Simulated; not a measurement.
# Electron scattering at the Σ5 (310) boundary in bcc Ta with Ag (substitutional), part 2 of 2

Aim: the relaxed structure and the specific resistance of the Σ5 (310) boundary in bcc Ta with Ag (substitutional).

unnamed code; plane-wave DFT, PBE, PAW files; relaxation of a bicrystal slab with its lowest layers held; PAW set soft_1 (the session's first sound run).

So far. Step 2 (Relaxing the bicrystal): The largest force component on a free atom ends at 0.0099 eV/Å, under the tolerance of 0.03, after 8 steps.

### Step 3. Transmission across the boundary

This step: plane-wave DFT, PBE, PAW files; ballistic transport by layer matching (Landauer), zero bias; boundary relaxed in a short slab, bulk layers laid on; PAW set soft_1.

System of this step: Σ5 (310) boundary in bcc Ta with Ag (substitutional). The cell holds 42 atoms: 41 Ta and 1 Ag. Its edges and angles: a = 5.477 Å, b = 3.303 Å, c = 51.220 Å, α = 90.0°, β = 90.0°, γ = 72.5°. It derives from Ta. Regions: lower grain, 17 atoms (17 Ta); boundary, 12 atoms (11 Ta and 1 Ag); upper grain, 13 atoms (13 Ta). Vacuum lies along c.

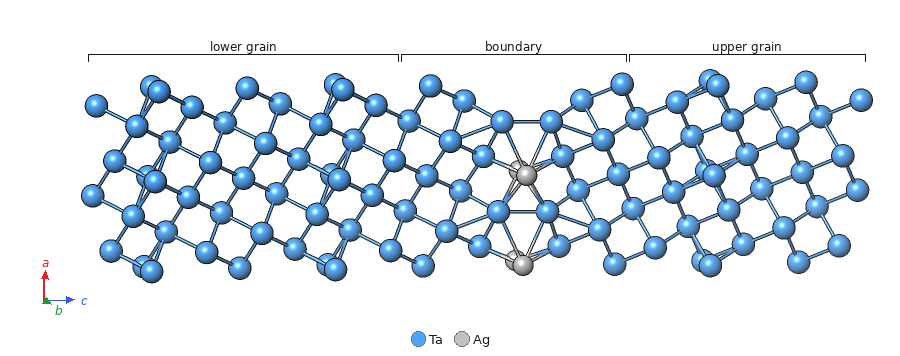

The cell of this step (tantalum blue, silver light grey). 2×1×1 cells are drawn. Some periodic images of atoms are drawn too.

File input.yaml:

```yaml
crystal:
  lattice:
    - [5.4766761838, 0.0, 0.0]
    - [0.9957593061, 3.1488674087, 0.0]
    - [0.0, 0.0, 51.2201044689]
  atoms:
    - { symbol: Ta, position: [-9.2000000003, -6.8999999999, 0.0780943351] }
    - { symbol: Ta, position: [-8.8000000003, -6.5999999999, 0.0984840079] }
    - { symbol: Ta, position: [-8.4000000002, -6.2999999999, 0.1188736807] }
    - { symbol: Ta, position: [-8.0000000002, -5.9999999999, 0.1392633535] }
    - { symbol: Ta, position: [-7.6000000002, -5.6999999999, 0.1596530263] }
    - { symbol: Ta, position: [-7.2000000002, -5.3999999999, 0.1800426991] }
    - { symbol: Ta, position: [-6.8000000002, -5.0999999999, 0.2004323719] }
    - { symbol: Ta, position: [-6.4000000002, -4.7999999999, 0.2208220447] }
    - { symbol: Ta, position: [-6.0000000002, -4.4999999999, 0.2412117175] }
    - { symbol: Ta, position: [-5.6000000002, -4.1999999999, 0.2616013903] }
    - { symbol: Ta, position: [-5.2000000002, -3.8999999999, 0.2819910631] }
    - { symbol: Ta, position: [-4.8000000002, -3.5999999999, 0.3023807359] }
    - { symbol: Ta, position: [-4.4000000001, -3.2999999999, 0.3227704087] }
    - { symbol: Ta, position: [-4.0000000001, -2.9999999999, 0.3431600815] }
    - { symbol: Ta, position: [-3.6000000001, -2.6999999999, 0.3635497543] }
    - { symbol: Ta, position: [-3.2000000001, -2.3999999999, 0.3839394271] }
    - { symbol: Ta, position: [-2.8000000001, -2.0999999999, 0.4043290999] }
    - { symbol: Ta, position: [0.5999999999, 0.2, 0.4247187727] }
    - { symbol: Ta, position: [1.0034279607, 0.4982860196, 0.4444457887] }
    - { symbol: Ta, position: [0.4023139634, 0.7988430183, 0.4664589831] }
    - { symbol: Ta, position: [0.8101790295, 0.0949104853, 0.4858871748] }
    - { symbol: Ta, position: [0.2077902613, 0.3961048694, 0.5072050808] }
    - { symbol: Ta, position: [0.60726783, 0.696366085, 0.5237636745] }
    - { symbol: Ag, position: [0.0243318886, -0.0121659443, 0.5510402249] }
    - { symbol: Ta, position: [0.6029381077, 0.6985309462, 0.5782111074] }
    - { symbol: Ta, position: [0.2014663881, 0.3992668059, 0.5951459165] }
    - { symbol: Ta, position: [0.803792961, 0.0981035195, 0.6162618959] }
    - { symbol: Ta, position: [0.4005957557, 0.7997021222, 0.6359070785] }
    - { symbol: Ta, position: [0.9999268517, 0.5000365742, 0.6568399185] }
    - { symbol: Ta, position: [-2.4000731483, -1.7999634258, 0.6772295913] }
    - { symbol: Ta, position: [-2.8000731483, -2.0999634258, 0.6976192641] }
    - { symbol: Ta, position: [-3.2000731483, -2.3999634258, 0.7180089369] }
    - { symbol: Ta, position: [-3.6000731483, -2.6999634258, 0.7383986097] }
    - { symbol: Ta, position: [-4.0000731484, -2.9999634258, 0.7587882825] }
    - { symbol: Ta, position: [-4.4000731484, -3.2999634258, 0.7791779553] }
    - { symbol: Ta, position: [-4.8000731484, -3.5999634258, 0.7995676281] }
    - { symbol: Ta, position: [-5.2000731484, -3.8999634258, 0.8199573009] }
    - { symbol: Ta, position: [-5.6000731484, -4.1999634258, 0.8403469737] }
    - { symbol: Ta, position: [-6.0000731484, -4.4999634258, 0.8607366465] }
    - { symbol: Ta, position: [-6.4000731484, -4.7999634258, 0.8811263193] }
    - { symbol: Ta, position: [-6.8000731484, -5.0999634258, 0.9015159921] }
    - { symbol: Ta, position: [-7.2000731484, -5.3999634258, 0.9219056649] }
kpoints:
  mp_grid: { grid: [8, 8, 1] }
hamiltonian:
  xc: pbe
  pseudopotentials: { kind: paw, paw: { folder: soft_1 } }
scf:
  occupations: { method: fermi_dirac, width: 0.1 }
output:
  transmission:
    leads: [[9, 10], [34, 35]]
    kmesh: [20, 20]
    e_range: [-0.1, 0.1]
    de: 0.05
  write_potential: true
  write_density: true
  volumetric_format: npy
  elf: true
```

The run is started by

```
$ dft run input.yaml --threads 4 --pin off --max-ram 15360MiB --backend cpu --events-out ev --progress --plain --runs-dir out
```

Numbers of over 12 decimals in the logs are rounded to 6 here.

The log of the run:

```text
[...]
Crystal: 42 atoms, lattice volume = 883.307 Å³
Basis set: ecut = 420 eV, 17319 PW (Γ)
Bands: 332, of which v1, the nominal top of the filled ones, is band 276 counted from 1 (275 counted from 0)
Symmetry: 2 space group operations
[...]
k-points: 21 of 64 (time reversal used)
[...]
SCF iter   1: F=—  HF=-414866.858650 eV  |F-HF|=—  |Δ(HF+E_count)|=         —  Δρ=7.21e-2  dr2=1.03e3  ethr=3.10e-3  ⟨swp⟩=8.4  Hψ=27722  notcnv=0  defer=99
[...]
SCF iter  13: F=-414845.831303 eV  HF=-414845.831303 eV  |F-HF|=6.40e-9  |Δ(HF+E_count)|=   1.32e-8  Δρ=4.92e-7  dr2=1.03e-8  ethr=1.81e-11  ⟨swp⟩=19.3  Hψ=26320  notcnv=0
SCF 1 converged in 13 iterations: F = -414845.831303 eV  dr2 = 1.03e-8
[...]
transmission: 681 of 6771 steps passed
transmission: 1356 of 6771 steps passed
[...]
transmission: 6771 of 6771 steps passed
WARN: The output density's exchange-correlation potential varies sharply where the density is thin. Do not read a vacuum level from v_tot or v_xc, or from such a field of the output density. On a cell that repeats whose density bears no net charge and no dipole along the vacuum's axis use v_es (v_loc + v_h of the components); under efield.dipole_correction with no amplitude use v_es + v_field, which holds any externa [...]
SCF converged after 13 iterations
Free energy (F): -414845.831303 eV
[...]
Internal energy: -414844.117698 eV  (E = F + TS)
E sigma→0 (E₀):  -414844.974501 eV
Entropy (-TS):   -1.713605 eV (-40.800 meV/atom)
Fermi energy:    15.405432 eV
[...]
--- Band table (eV; the first three rows and the last of 21) ---
  k-point 0: bands = [... 272 lower, 15.9120, 15.9262, 15.9672, 15.9780, 16.0010, 16.0456, 16.0568, 16.0803, ... 52 higher]
  k-point 1: bands = [... 272 lower, 15.5646, 15.5962, 15.6118, 15.6690, 15.6935, 15.7297, 15.7548, 15.7760, ... 52 higher]
  k-point 2: bands = [... 272 lower, 15.0554, 15.0852, 15.0954, 15.1079, 15.1368, 15.1497, 15.1906, 15.2121, ... 52 higher]
  k-point 20: bands = [... 272 lower, 15.7061, 15.7081, 15.7768, 15.8288, 15.8352, 15.9076, 15.9278, 15.9447, ... 52 higher]
--- Transmission ---
  basis      : 157 plane waves across, 61 finite elements along
  points     : 111, standing for a mesh of 20 x 20
  energies   : 5 from -0.100000 to 0.100000 eV about the Fermi level, 0.050000 eV apart; the leads are filled to 0.000000 eV, and channels, transmission and decay are at 0.000000 eV
  crystal 0  : Ta2, at the sites [9, 10], period 2.0887 Å, over 18.80 Å; its Hamiltonian steps by up to 10.6 meV
    offset         : up to 0.0000 Å between an atom of the period and one for which it stands
    channels       : 3.872500e0 a spin
    conductance    : none, the energies end too early or step too widely for 300 K: set another output.transmission.e_range or a lower de, or, where they end at an eighth of basis.ecutwfc, a higher one
[...]
channels       : 3.872500e0 a spin
[...]
junction   : crystal 0 to crystal 1, 12.88 to 38.34 Å
    transmission   : 1.275646e0 a spin
[...]
```

It took 16 min on 4 threads of Arm Neoverse V2, shared host; peak memory 9.1 GiB; 58 min of CPU time.

In the SCF lines HF is the Harris–Foulkes energy and dr2 the Hartree energy of the density residual, in eV; the loop may stop once dr2 is under the threshold and the program's other checks hold. Hψ counts applications of the Hamiltonian.

This step gave:

```yaml
free_energy: -414845.8313 eV
energy_at_zero_smearing: -414844.9745 eV
fermi_energy: 15.41 eV
cell_area: 17.25 Å²
transmission_per_spin_nearest_the_fermi_level: 1.276
open_channels_per_spin_nearest_the_fermi_level: 3.873
open_channels_per_spin_upper_lead: 3.873
step_of_the_lead_s_potential: 10.6 meV
step_of_the_upper_lead_s_potential: 12.4 meV
```

Per spin. Transmission, zone mean against energy, zero at the Fermi level:

```csv
energy (eV),"transmission, zone mean"
-0.1000,1.38
-0.0500,1.34
0.0000,1.28
0.0500,1.24
0.1000,1.22
```

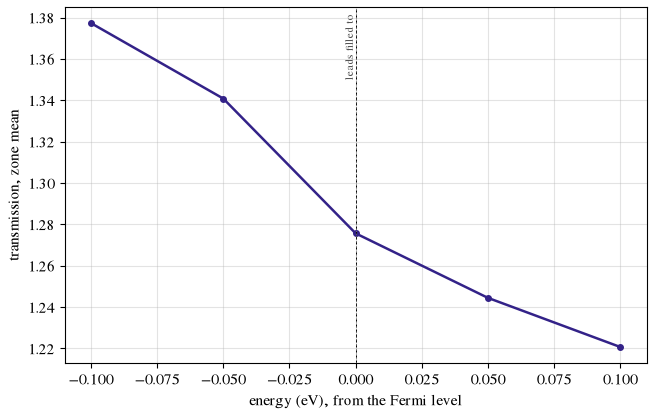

Transmission, zone mean against energy.

Per spin. The open channels, zone mean by energy, zero at the Fermi level:

```csv
energy (eV),lead,upper lead
-0.1000,4.3,4.29
-0.0500,4.14,4.12
0.0000,3.87,3.87
0.0500,3.72,3.72
0.1000,3.63,3.63
```

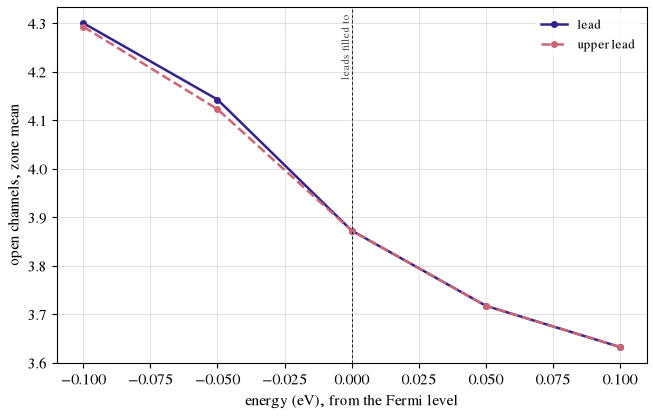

Open channels, zone mean against energy.

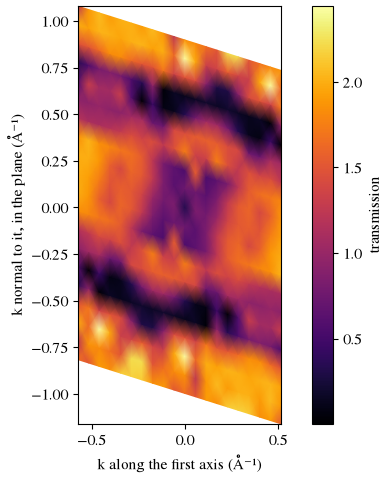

Transmission over k1 and k2. At 0.0000 eV from the Fermi level.

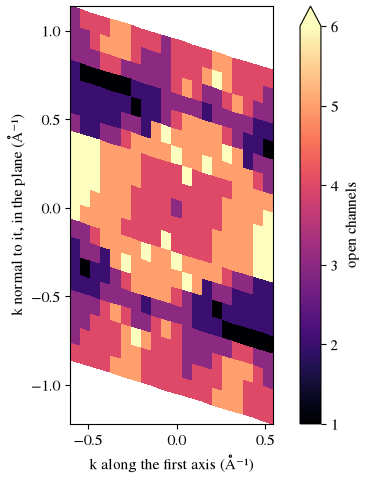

Open channels over k1 and k2. At 0.0000 eV from the Fermi level.

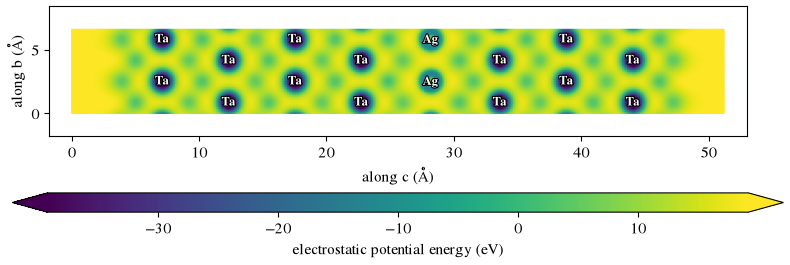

Electrostatic potential energy in the cb plane at fractional x = 0.003, with atoms of Ta and Ag within 0.2 Å of it. With pseudopotentials it is smooth inside the atoms' cores, unlike the true potential. The map starts off the cell's origin, so that atoms lie inside it.

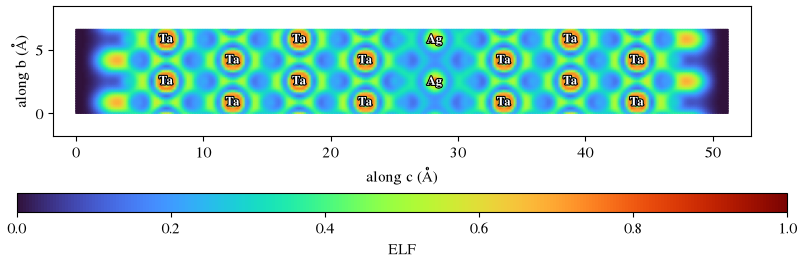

ELF in the cb plane at fractional x = 0.003, with atoms of Ta and Ag within 0.2 Å of it. It is the smooth field of the valence electrons, not physical close to the nuclei. The map starts off the cell's origin, so that atoms lie inside it.

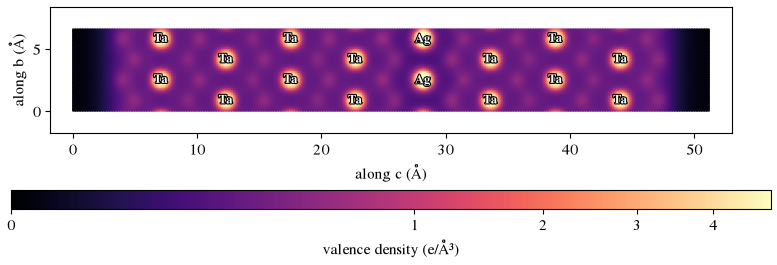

Valence density in the cb plane at fractional x = 0.003, with atoms of Ta and Ag within 0.2 Å of it. It is the smooth field of the valence electrons, not physical close to the nuclei. The map starts off the cell's origin, so that atoms lie inside it. The colour scale is stretched toward low values.

Over the solved energies the transmission per spin lies between 1.22 and 1.38, out of 3.93 channels of the lead on average (up to 4.3).

### Step 4. Specific resistance

This step: plane-wave DFT, PBE, PAW files; ballistic transport by layer matching (Landauer), zero bias; specific resistance of the boundary; PAW set soft_1.

Numbers from this step:

```
area resistance                      : 1.157 fΩ m²
T over the leads' mean channel count : 0.3287
```

Averaged over the energies near the Fermi level, 32.9 % of the channels pass, which makes 1.16 fΩ m².

By hand, with T and the leads' channels N averaged over the energies near the Fermi level: RA = A (h/2e²)(1/T − ½[1/N₁ + 1/N₂]) = 17.25×10⁻²⁰ m² × 12 906 Ω × (1/1.292 − ½[1/3.933 + 1/3.927]) = 1.16 fΩ m².

### Step 5. What came out

```yaml
specific_resistance_of_the_boundary: 1.16 fΩ m²
share_of_channels_that_pass: 0.329
```

**Reading.** The boundary has a specific resistance of 1.2 fΩ m². The boundary reflects 67 % of the channels; 1.2 fΩ m² is 12×10⁻¹² Ω·cm². That equals the resistance of 8.6 nm of bulk Ta at 300 K (measured 13.5 µΩ cm, CRC Handbook of Chemistry and Physics, 84th ed., 2003, Electrical Resistivity of Pure Metals). One Ag in 17.2 Å² of boundary is a high coverage. Each plane of this narrow cell holds one atom, so the solute fills a whole plane. One starting structure was relaxed; another shift or atom count at the boundary may lie lower. Spin-orbit coupling is left out, which matters for Ta.

[Logs are printed without paths, hosts, clocks, repeated set-up lines and the standing remarks that a program may print on its own settings, such as how far it seeks lower states.]

[Hosts, paths, dates, database ids (printed as entryN), source tags and the programs' standing remarks are cut or masked in the printed files.]
